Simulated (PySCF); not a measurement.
```xyz
23

C     3.1150   -0.2759    0.5670
O     1.8580   -0.6319    1.0891
C     0.7499   -0.3115    0.3335
F     0.8461   -0.9964   -0.8819
C    -0.4673   -0.8375    1.0801
C    -1.6842   -1.1117    0.2016
C    -2.3748    0.1172   -0.3783
C    -1.4432    1.0963   -1.0723
O    -0.5907    1.7196   -0.1370
C     0.6872    1.1884    0.0014
H     3.8686   -0.7864    1.1808
H     3.2247   -0.6072   -0.4779
H     3.3035    0.8109    0.6244
H    -0.7063   -0.1295    1.8894
H    -0.1367   -1.7733    1.5546
H    -1.3693   -1.7790   -0.6162
H    -2.4151   -1.6811    0.7975
H    -3.1552   -0.2025   -1.0896
H    -2.8895    0.6735    0.4238
H    -2.0323    1.8965   -1.5492
H    -0.8583    0.5949   -1.8653
H     1.1513    1.7324    0.8380
H     1.2991    1.3602   -0.9066
```

Geometry: PBE0-D3(BJ)/def2-SVP.

These are results of PBE0/pcSseg-1, SCF density, gas phase, non-relativistic (PySCF), not measurements.

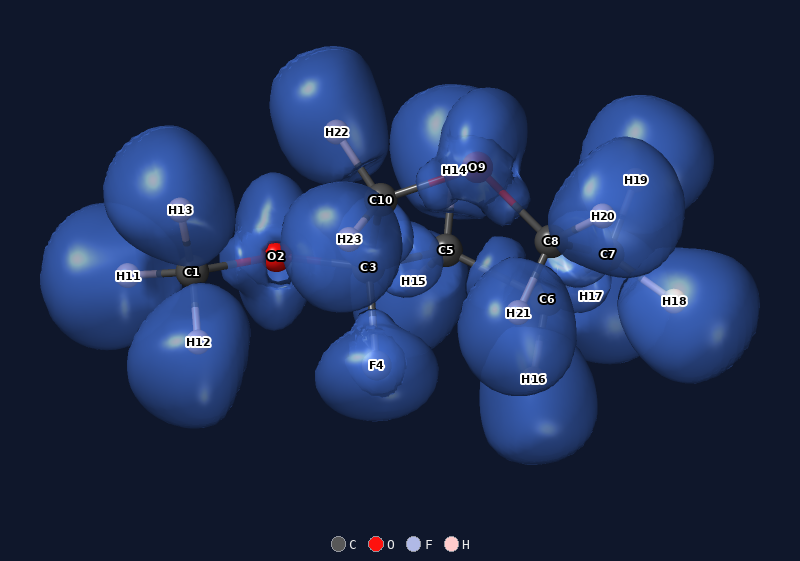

C7H13FO2. Isosurface of the ELF at 0.75 (blue), seen from one side. Core shells and regions of very low density are left out.

Where are the electrons localised?

The surface consists of five regions between bonded C–C atoms (shared pairs), 13 regions around hydrogen nuclei, one region on F in which the atom's valence shell and bonds are merged and two regions on O in which the atom's valence shell and bonds are merged.

Values along some short contacts:
C–O (1.38 Å): the ELF peaks at about 0.90 between the atoms, as expected for a polar covalent bond. C–F (1.40 Å): the ELF peaks at about 0.80 between the atoms, as expected for a polar covalent bond.

Time and hardware: the PBE0/pcSseg-1 NMR shielding run behind this (23 atoms in its input) took 67 s (wall time) on one thread of Arm Neoverse V2, with a peak memory of 1.2 GiB. The host was shared, so the time is rough.
